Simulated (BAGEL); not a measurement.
**CH4AlClS (SMILES [CH3][Al]([SH])[Cl]) at 4 levels**

We compute a comparison of 4 runs (HF/6-31G*, B3LYP/6-31G*, PBE0/6-31G*, RI-MP2/6-31G*) of CH4AlClS. 

The calculation is run with BAGEL 1.2.2.

32 further runs of the same task are left out: 32 set aside as unsound or not needed.

## 1. The molecule

CH4AlClS has 8 atoms, charge 0, and is taken as a singlet. As SMILES, `[CH3][Al]([SH])[Cl]`. The coordinates come from a PBE0-D4/def2-TZVP relaxation. This is one conformer, not always the lowest.

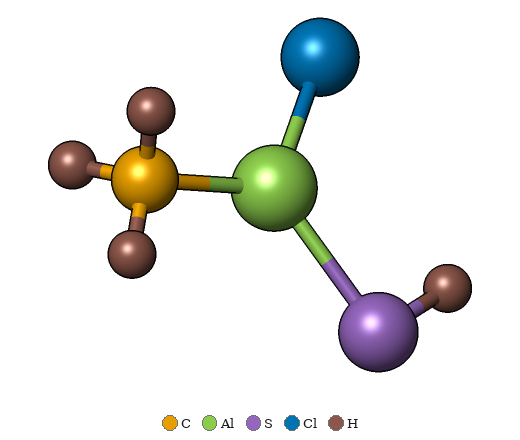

Viewed from a chosen angle; carbon amber, aluminium green, sulfur purple, chlorine blue, hydrogen brown.

## 2. The energy at HF/6-31G(d) (density fitting with qzvpp-jkfit, spherical functions) (run 1)

Input file calc.json:

```json
{ "bagel": [

{
  "title": "molecule",
  "basis": "6-31gs.json",
  "df_basis": "qzvpp-jkfit",
  "angstrom": true,
  "geometry": [
    { "atom": "C", "xyz": [   -0.334100,    1.323200,   -0.264000 ] },
    { "atom": "Al", "xyz": [    0.071000,   -0.559300,   -0.098400 ] },
    { "atom": "S", "xyz": [    0.975200,   -1.393500,    1.697300 ] },
    { "atom": "Cl", "xyz": [   -0.348800,   -1.896500,   -1.664600 ] },
    { "atom": "H", "xyz": [   -1.400800,    1.472800,   -0.453600 ] },
    { "atom": "H", "xyz": [   -0.065100,    1.877700,    0.637700 ] },
    { "atom": "H", "xyz": [    0.205500,    1.760200,   -1.109000 ] },
    { "atom": "H", "xyz": [    0.989200,   -2.641800,    1.198900 ] }
  ]
},
{ "title": "hf" },
{ "title": "print", "file": "orbitals.molden", "orbitals": true }

]}
```

The basis set 6-31G* is read from a file made from the Basis Set Exchange's data (not shown).

Launch:

```sh
BAGEL_NUM_THREADS=1 BAGEL calc.json > calc.out
```

Standard output:

```text
* using 1 threads per process

  ===============================================================
  ===============================================================

  *** Geometry ***

  { "atom" : "C", "xyz" : [     -0.631357,      2.500486,     -0.498888 ] },
  { "atom" : "Al", "xyz" : [      0.134171,     -1.056924,     -0.185949 ] },
  { "atom" : "S", "xyz" : [      1.842861,     -2.633333,      3.207432 ] },
  { "atom" : "Cl", "xyz" : [     -0.659136,     -3.583866,     -3.145638 ] },
  { "atom" : "H", "xyz" : [     -2.647128,      2.783189,     -0.857180 ] },
  { "atom" : "H", "xyz" : [     -0.123021,      3.548339,      1.205078 ] },
  { "atom" : "H", "xyz" : [      0.388339,      3.326296,     -2.095706 ] },
  { "atom" : "H", "xyz" : [      1.869317,     -4.992278,      2.265593 ] },

  Number of auxiliary basis functions:      531

  Since a DF basis is specified, we compute 2- and 3-index integrals:
    o Being stored without compression. Storage requirement is 0.025 GB

  Number of basis functions:       76
  Number of electrons      :       56

    * METHOD: MOLECULE                             0.20

  *** RHF ***

  === Nuclear Repulsion ===
   240.1376582031

      * DIIS with orbital gradients will be used.

  === RHF iteration (6-31gs.json) ===
      0      -1139.12843922          0.01167508           0.06
      1      -1139.21040041          0.00433673           0.06
      2      -1139.22138207          0.00108294           0.06
      3      -1139.22233296          0.00016200           0.06
      4      -1139.22236201          0.00004924           0.06
      5      -1139.22236528          0.00001156           0.06
      6      -1139.22236547          0.00000388           0.06
      7      -1139.22236549          0.00000121           0.06
      8      -1139.22236550          0.00000028           0.06
      9      -1139.22236550          0.00000011           0.06
     10      -1139.22236550          0.00000004           0.06
     11      -1139.22236550          0.00000001           0.06
     12      -1139.22236550          0.00000000           0.06
    * SCF iteration converged.

    * Permanent dipole moment:
           (    0.101749,    -0.499663,     0.030190) a.u.

    * METHOD: HF                                   0.93

    * METHOD: PRINT                                0.01

  ===============================================================
```

It took 1.5 s on 1 thread of Intel Xeon 6975P-C (Granite Rapids), shared host; peak memory 0.12 GiB.

## 3. The energy at B3LYP/6-31G(d) (density fitting with qzvpp-jkfit, spherical functions) (run 2)

calc.json: that of step 2 with these lines changed.

```diff
@@ -18,4 +18,12 @@
 },
-{ "title": "hf" },
-{ "title": "print", "file": "orbitals.molden", "orbitals": true }
+{
+  "title": "ks",
+  "xc_func": "b3lyp",
+  "charge": 0
+},
+{
+  "title": "print",
+  "file": "orbitals.molden",
+  "orbitals": true
+}
```

The basis set 6-31G* is read from a file made from the Basis Set Exchange's data (not shown).

Launch:

```sh
BAGEL_NUM_THREADS=1 BAGEL calc.json > calc.out
```

Standard output:

```text
* using 1 threads per process

  ===============================================================
  ===============================================================

  *** Geometry ***

  { "atom" : "C", "xyz" : [     -0.631357,      2.500486,     -0.498888 ] },
  { "atom" : "Al", "xyz" : [      0.134171,     -1.056924,     -0.185949 ] },
  { "atom" : "S", "xyz" : [      1.842861,     -2.633333,      3.207432 ] },
  { "atom" : "Cl", "xyz" : [     -0.659136,     -3.583866,     -3.145638 ] },
  { "atom" : "H", "xyz" : [     -2.647128,      2.783189,     -0.857180 ] },
  { "atom" : "H", "xyz" : [     -0.123021,      3.548339,      1.205078 ] },
  { "atom" : "H", "xyz" : [      0.388339,      3.326296,     -2.095706 ] },
  { "atom" : "H", "xyz" : [      1.869317,     -4.992278,      2.265593 ] },

  Number of auxiliary basis functions:      531

  Since a DF basis is specified, we compute 2- and 3-index integrals:
    o Being stored without compression. Storage requirement is 0.025 GB

  Number of basis functions:       76
  Number of electrons      :       56

    * METHOD: MOLECULE                             0.21

  *** Kohn-Sham DFT ***

    * Removing 14653 points whose weight is below 1.00e-10
    * Grid points: 104595

  === Nuclear Repulsion ===
   240.1376582031

       - DIIS with orbital gradients will be used.

  === KS iteration (b3lyp / 6-31gs.json) ===
      0      -1104.37793578          0.10719142           0.33
      1      -1052.54709954          0.16419343           0.31
      2      -1063.40370647          0.10676483           0.35
      3      -1116.91884423          0.11329368           0.33
      4      -1138.57251889          0.05510953           0.31
      5      -1141.06916481          0.02662363           0.31
      6      -1139.49771453          0.04969225           0.31
      7      -1139.44420290          0.05020144           0.30
      8      -1141.34769363          0.01349061           0.30
      9      -1141.44784611          0.00240037           0.30
     10      -1141.45302656          0.00085403           0.30
     11      -1141.45361607          0.00015114           0.30
     12      -1141.45363432          0.00003251           0.31
     13      -1141.45363481          0.00000817           0.30
     14      -1141.45363484          0.00000225           0.30
     15      -1141.45363485          0.00000035           0.30
     16      -1141.45363485          0.00000017           0.29
     17      -1141.45363485          0.00000004           0.29
     18      -1141.45363485          0.00000001           0.30
     19      -1141.45363485          0.00000001           0.30
    * SCF iteration converged.

    * Permanent dipole moment:
           (    0.082862,    -0.467901,    -0.000865) a.u.

    * METHOD: KS                                   6.56

    * METHOD: PRINT                                0.01

  ===============================================================
```

It took 7.2 s on 1 thread of Intel Xeon 6975P-C (Granite Rapids), shared host; peak memory 0.42 GiB.

Run 3 isn't shown in full; the table further down has it.

## 4. A single-point energy at RI-MP2/6-31G(d) (density fitting with qzvpp-jkfit, spherical functions) (run 4)

Input file input.json:

```json
{ "bagel" : [

{
  "title" : "molecule",
  "basis" : "6-31gs.json",
  "df_basis" : "qzvpp-jkfit",
  "angstrom" : true,
  "geometry" : [
    { "atom" : "C", "xyz" : [      -0.334100,       1.323200,      -0.264000 ] },
    { "atom" : "Al", "xyz" : [       0.071000,      -0.559300,      -0.098400 ] },
    { "atom" : "S", "xyz" : [       0.975200,      -1.393500,       1.697300 ] },
    { "atom" : "Cl", "xyz" : [      -0.348800,      -1.896500,      -1.664600 ] },
    { "atom" : "H", "xyz" : [      -1.400800,       1.472800,      -0.453600 ] },
    { "atom" : "H", "xyz" : [      -0.065100,       1.877700,       0.637700 ] },
    { "atom" : "H", "xyz" : [       0.205500,       1.760200,      -1.109000 ] },
    { "atom" : "H", "xyz" : [       0.989200,      -2.641800,       1.198900 ] }
  ]
},

{ "title" : "hf", "charge" : 0 },

{ "title" : "mp2", "charge" : 0, "ncore" : 16 }

]}
```

The basis set 6-31G* is read from a file made from the Basis Set Exchange's data (not shown).

Launch:

```sh
BAGEL_NUM_THREADS=1 BAGEL input.json > input.out
```

Standard output:

```text
* using 1 threads per process

  ===============================================================
  ===============================================================

  *** Geometry ***

  { "atom" : "C", "xyz" : [     -0.631357,      2.500486,     -0.498888 ] },
  { "atom" : "Al", "xyz" : [      0.134171,     -1.056924,     -0.185949 ] },
  { "atom" : "S", "xyz" : [      1.842861,     -2.633333,      3.207432 ] },
  { "atom" : "Cl", "xyz" : [     -0.659136,     -3.583866,     -3.145638 ] },
  { "atom" : "H", "xyz" : [     -2.647128,      2.783189,     -0.857180 ] },
  { "atom" : "H", "xyz" : [     -0.123021,      3.548339,      1.205078 ] },
  { "atom" : "H", "xyz" : [      0.388339,      3.326296,     -2.095706 ] },
  { "atom" : "H", "xyz" : [      1.869317,     -4.992278,      2.265593 ] },

  Number of auxiliary basis functions:      531

  Since a DF basis is specified, we compute 2- and 3-index integrals:
    o Being stored without compression. Storage requirement is 0.025 GB

  Number of basis functions:       76
  Number of electrons      :       56

    * METHOD: MOLECULE                             0.20

  *** RHF ***

  === Nuclear Repulsion ===
   240.1376582031

      * DIIS with orbital gradients will be used.

  === RHF iteration (6-31gs.json) ===
      0      -1139.12843922          0.01167508           0.06
      1      -1139.21040041          0.00433673           0.06
      2      -1139.22138207          0.00108294           0.06
      3      -1139.22233296          0.00016200           0.06
      4      -1139.22236201          0.00004924           0.06
      5      -1139.22236528          0.00001156           0.06
      6      -1139.22236547          0.00000388           0.05
      7      -1139.22236549          0.00000121           0.06
      8      -1139.22236550          0.00000028           0.06
      9      -1139.22236550          0.00000011           0.06
     10      -1139.22236550          0.00000004           0.06
     11      -1139.22236550          0.00000001           0.06
     12      -1139.22236550          0.00000000           0.06
    * SCF iteration converged.

    * Permanent dipole moment:
           (    0.101749,    -0.499663,     0.030190) a.u.

    * METHOD: HF                                   0.90

  *** RHF ***

  === Nuclear Repulsion ===
   240.1376582031

      * DIIS with orbital gradients will be used.

  === RHF iteration (6-31gs.json) ===
      0      -1139.22236550          0.00000000           0.06
    * SCF iteration converged.

    * Permanent dipole moment:
           (    0.101749,    -0.499663,     0.030190) a.u.

  === DF-MP2 calculation ===

    * freezing 16 orbitals
    * 3-index integral transformation done
    * assembly done

      MP2 correlation energy:   -0.4250255105      0.02

      MP2 total energy:       -1139.6473910086

    * METHOD: MP2                                  0.15

  ===============================================================
```

Wall time 1.6 s (1 thread of Intel Xeon 6975P-C (Granite Rapids), shared host); peak memory 0.12 GiB.

## 5. The series

```csv
run,level,frozen core orbitals,energy (Eh),dipole moment (D),HOMO energy (eV),LUMO energy (eV),wall time
1,"HF/6-31G* (density fitting with qzvpp-jkfit, spherical functions)",–,-1139.222366,1.30,-10.62,2.04,1.5 s
2,"B3LYP/6-31G* (density fitting with qzvpp-jkfit, spherical functions)",–,-1141.453635,1.21,-7.52,-0.87,7.2 s
3,"PBE0/6-31G* (density fitting with qzvpp-jkfit, spherical functions)",–,-1140.947043,1.22,-7.83,-0.74,8.7 s
4,"RI-MP2/6-31G* (density fitting with qzvpp-jkfit, spherical functions)",16,-1139.647391,–,–,–,1.6 s
```

## 6. Summary of results

| quantity | value |
| --- | --- |
| run 4: total energy | -1139.64739 Eh |
| run 4: correlation energy (16 core orbitals frozen) | -425.0 mEh |

In words: Over runs 1, 2, 3 the dipole moment (its size) runs from 1.21 D (B3LYP/6-31G*) to 1.30 D (HF/6-31G*). Over runs 1, 2, 3 the HOMO–LUMO gap runs from 6.65 eV (B3LYP/6-31G*) to 12.66 eV (HF/6-31G*). Exact exchange widens orbital gaps. Totals of different functionals can't be ranked against each other. All runs together took 19 s, the longest 8.7 s.
